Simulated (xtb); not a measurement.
# GFN1-xTB run of C2H9BrSi2 (SMILES C[SiH](C)[SiH2]Br)

What is the electronic atomisation energy of C2H9BrSi2 at GFN1-xTB? 

Program for the calculation: xtb 6.7.1.

7 further runs of the same task are left out: 7 set aside as unsound or not needed.

## Step 1: Starting point

The species is C2H9BrSi2 (14 atoms), meant as a singlet with charge 0. SMILES: `C[SiH](C)[SiH2]Br`. Geometry: relaxed at GFN2-xTB. This is one conformer, not always the lowest.

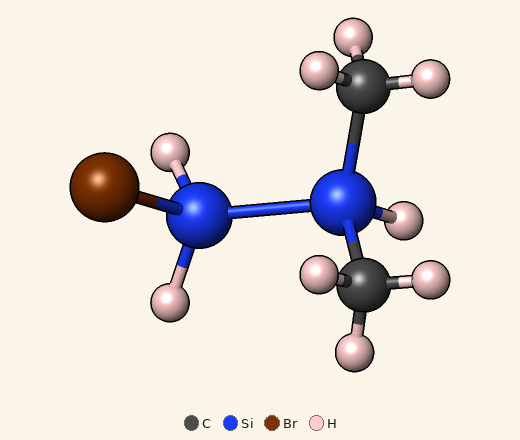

The structure, seen from a chosen angle (carbon dark grey, silicon blue, bromine brown, hydrogen pink).

## Step 2: Energy and gradient at GFN1-xTB

File .CHRG:

```
0
```

File .UHF:

```
0
```

File in.coord:

```
$coord angs
    -0.5523000    -0.5149100     1.7179800  C
     0.0249100    -0.6504200    -0.0891800  Si
     1.8576300    -0.1556700    -0.2046400  C
    -1.2601400     0.7314500    -1.4420700  Si
    -1.0309200     2.8632300    -0.7841500  Br
     0.0425200    -1.1498100     2.3693400  H
    -0.4667000     0.5042400     2.0869600  H
    -1.5906500    -0.8170100     1.8271100  H
    -0.1398100    -2.0404700    -0.5545700  H
     2.0129600     0.8699500     0.1218200  H
     2.4773600    -0.7951700     0.4183200  H
     2.2273400    -0.2350800    -1.2236200  H
    -2.7116900     0.5652500    -1.3894300  H
    -0.8905100     0.8244100    -2.8538700  H
$end
```

Command:

```sh
xtb in.coord --gfn 1 --grad --parallel 1 > out.txt 2> xtb.err
```

The program printed:

```text
* xtb version 6.7.1
[...]
          :  # basis functions                  56          :
[...]
          :  # electrons                        32          :
[...]
          :  Hamiltonian                  GFN1-xTB          :
[...]
          :  net charge                          0          :
          :  unpaired electrons                  0          :
[...]
   *** convergence criteria satisfied after 11 iterations ***
[...]
         ::                     SUMMARY                     ::
         :::::::::::::::::::::::::::::::::::::::::::::::::::::
         :: total energy             -16.722801676064 Eh    ::
         :: gradient norm              0.026733468321 Eh/a0 ::
         :: HOMO-LUMO gap              4.355022650359 eV    ::
         ::.................................................::
         :: SCC energy               -16.892704535096 Eh    ::
         :: -> electrostatic           0.004717095772 Eh    ::
         :: repulsion energy           0.176140033713 Eh    ::
         :: dispersion energy         -0.006237174681 Eh    ::
         :: halogen bond corr.         0.000000000000 Eh    ::
         :: add. restraining           0.000000000000 Eh    ::
         :: total charge               0.000000000000 e     ::
         :::::::::::::::::::::::::::::::::::::::::::::::::::::
[...]
        16        2.0000           -0.4029294             -10.9643 (HOMO)
        17                         -0.2428853              -6.6092 (LUMO)
[...]
          | TOTAL ENERGY              -16.722801676064 Eh   |
          | GRADIENT NORM               0.026733468321 Eh/α |
          | HOMO-LUMO GAP               4.355022650359 eV   |
           -------------------------------------------------
[...]
```

Standard error:

```text
normal termination of xtb
```

Run time: 0.054 s. Hardware: 1 thread of Intel Xeon Platinum 8259CL at 2.50GHz (Skylake/Cascade Lake), shared host.

## Step 3: The Br atom: the energy at GFN1-xTB

File input.inp:

```
$chrg 0
$spin 1
$end
```

File coord:

```
$coord
      0.000000000000      0.000000000000      0.000000000000  br
$end
```

Command:

```sh
xtb coord --gfn 1 --scc -I input.inp | tee coord.out
```

The program printed:

```text
* xtb version 6.7.1
[...]
          :  # basis functions                  10          :
[...]
          :  # electrons                         7          :
[...]
          :  Hamiltonian                  GFN1-xTB          :
[...]
          :  net charge                          0          :
          :  unpaired electrons                  1          :
[...]
   *** convergence criteria satisfied after 3 iterations ***
[...]
         ::                     SUMMARY                     ::
         :::::::::::::::::::::::::::::::::::::::::::::::::::::
         :: total energy              -3.818039554136 Eh    ::
         :: gradient norm              0.000000000000 Eh/a0 ::
         :: HOMO-LUMO gap              9.470542000000 eV    ::
         ::.................................................::
         :: SCC energy                -3.818039554136 Eh    ::
         :: -> electrostatic           0.000000000000 Eh    ::
         :: repulsion energy           0.000000000000 Eh    ::
         :: dispersion energy          0.000000000000 Eh    ::
         :: halogen bond corr.         0.000000000000 Eh    ::
         :: add. restraining           0.000000000000 Eh    ::
         :: total charge               0.000000000000 e     ::
         :::::::::::::::::::::::::::::::::::::::::::::::::::::
[...]
         4        1.6667           -0.4710769             -12.8187 (HOMO)
         5                         -0.1230409              -3.3481 (LUMO)
[...]
          | TOTAL ENERGY               -3.818039554136 Eh   |
          | GRADIENT NORM               0.000000000000 Eh/α |
          | HOMO-LUMO GAP               9.470542000000 eV   |
           -------------------------------------------------
[...]
```

Standard error:

```text
normal termination of xtb
```

Wall time 0.026 s (1 thread of Intel Xeon Platinum 8259CL at 2.50GHz (Skylake/Cascade Lake), shared host).

## Step 4: The C atom: a single-point energy at GFN1-xTB

File coord:

```
$coord angs
     0.0000000     0.0000000     0.0000000  C
$end
```

Command:

```sh
xtb coord --uhf 2 --gfn 1 --json > coord.out 2> xtb.err
```

The program printed:

```text
* xtb version 6.7.1
[...]
          :  # basis functions                   4          :
[...]
          :  # electrons                         4          :
[...]
          :  Hamiltonian                  GFN1-xTB          :
[...]
          :  net charge                          0          :
          :  unpaired electrons                  2          :
[...]
   *** convergence criteria satisfied after 3 iterations ***
[...]
         ::                     SUMMARY                     ::
         :::::::::::::::::::::::::::::::::::::::::::::::::::::
         :: total energy              -1.739321808014 Eh    ::
         :: gradient norm              0.000000000000 Eh/a0 ::
         :: HOMO-LUMO gap              0.000000000000 eV    ::
         ::.................................................::
         :: SCC energy                -1.739321808014 Eh    ::
         :: -> electrostatic           0.000000000000 Eh    ::
         :: repulsion energy           0.000000000000 Eh    ::
         :: dispersion energy          0.000000000000 Eh    ::
         :: halogen bond corr.         0.000000000000 Eh    ::
         :: add. restraining           0.000000000000 Eh    ::
         :: total charge               0.000000000000 e     ::
         :::::::::::::::::::::::::::::::::::::::::::::::::::::
[...]
         3        0.6667           -0.3694331             -10.0528 (HOMO)
         4        0.6667           -0.3694331             -10.0528 (LUMO)
[...]
          | TOTAL ENERGY               -1.739321808014 Eh   |
          | GRADIENT NORM               0.000000000000 Eh/α |
          | HOMO-LUMO GAP               0.000000000000 eV   |
           -------------------------------------------------
[...]
```

Standard error:

```text
normal termination of xtb
```

Run time: 0.026 s. Hardware: 1 thread of Intel Xeon Platinum 8259CL at 2.50GHz (Skylake/Cascade Lake), shared host.

## Step 5: The H atom: a single-point energy at GFN1-xTB

File in.coord:

```
$coord angs
     0.0000000     0.0000000     0.0000000  H
$end
```

Command:

```sh
xtb in.coord --gfn 1 --scc -c 0 -u 1 > in.out 2> xtb.err
```

The program printed:

```text
* xtb version 6.7.1
[...]
          :  # basis functions                   2          :
[...]
          :  # electrons                         1          :
[...]
          :  Hamiltonian                  GFN1-xTB          :
[...]
          :  net charge                          0          :
          :  unpaired electrons                  1          :
[...]
   *** convergence criteria satisfied after 3 iterations ***
[...]
         ::                     SUMMARY                     ::
         :::::::::::::::::::::::::::::::::::::::::::::::::::::
         :: total energy              -0.401429474462 Eh    ::
         :: gradient norm              0.000000000000 Eh/a0 ::
         :: HOMO-LUMO gap              8.751550000000 eV    ::
         ::.................................................::
         :: SCC energy                -0.401429474462 Eh    ::
         :: -> electrostatic           0.000000000000 Eh    ::
         :: repulsion energy           0.000000000000 Eh    ::
         :: dispersion energy          0.000000000000 Eh    ::
         :: halogen bond corr.         0.000000000000 Eh    ::
         :: add. restraining           0.000000000000 Eh    ::
         :: total charge               0.000000000000 e     ::
         :::::::::::::::::::::::::::::::::::::::::::::::::::::
[...]
         1        1.0000           -0.4014295             -10.9235 (HOMO)
         2                         -0.0798159              -2.1719 (LUMO)
[...]
          | TOTAL ENERGY               -0.401429474462 Eh   |
          | GRADIENT NORM               0.000000000000 Eh/α |
          | HOMO-LUMO GAP               8.751550000000 eV   |
           -------------------------------------------------
[...]
```

Standard error:

```text
normal termination of xtb
```

It took 0.026 s on 1 thread of Intel Xeon Platinum 8259CL at 2.50GHz (Skylake/Cascade Lake), shared host.

## Step 6: The Si atom: the energy at GFN1-xTB

File detailed.inp:

```
$chrg 0
$spin 2
$end
```

File in.coord:

```
$coord angs
     0.0000000     0.0000000     0.0000000  Si
$end
```

Run the same way, it converges to -1.62345 Eh (log not shown).

## Step 7: What came out

Level: GFN1-xTB.

| quantity | value |
| --- | --- |
| molecule: total energy | -16.72280 Eh |
| molecule: dipole moment | 2.32 D |
| molecule: HOMO energy | -10.96 eV |
| molecule: LUMO energy | -6.61 eV |
| molecule: HOMO–LUMO gap | 4.36 eV |
| molecule: dispersion energy | -16.38 kJ/mol |
| molecule: largest force on an atom | 0.529 eV/Å |
| Br atom: total energy | -3.81804 Eh |
| Br atom: dipole moment | 0.00 D |
| Br atom: HOMO energy (partly filled) | -12.82 eV |
| Br atom: LUMO energy | -3.35 eV |
| C atom: total energy | -1.73932 Eh |
| C atom: dipole moment | 0.00 D |
| C atom: HOMO energy (partly filled) | -10.05 eV |
| C atom: LUMO energy | -10.05 eV |
| H atom: total energy | -0.40143 Eh |
| H atom: dipole moment | 0.00 D |
| H atom: HOMO energy (partly filled) | -10.92 eV |
| Si atom: total energy | -1.62345 Eh |
| Si atom: dipole moment | 0.00 D |
| Si atom: HOMO energy (partly filled) | -7.56 eV |
| Si atom: LUMO energy | -7.56 eV |
| electronic atomisation energy | 69.834 eV |

The method runs without spin polarisation, so open shells lack the exchange term that lowers high spin: such energies come out too high. The largest force (molecule) is 0.53 eV/Å: the shape isn't a stationary point for this species at this level. Taking the molecule apart into free atoms costs 69.83 eV (6738 kJ/mol), before zero-point energy and without spin-orbit coupling. Tight-binding and semi-empirical models aren't fitted to free atoms, so this value can be far from the true one.
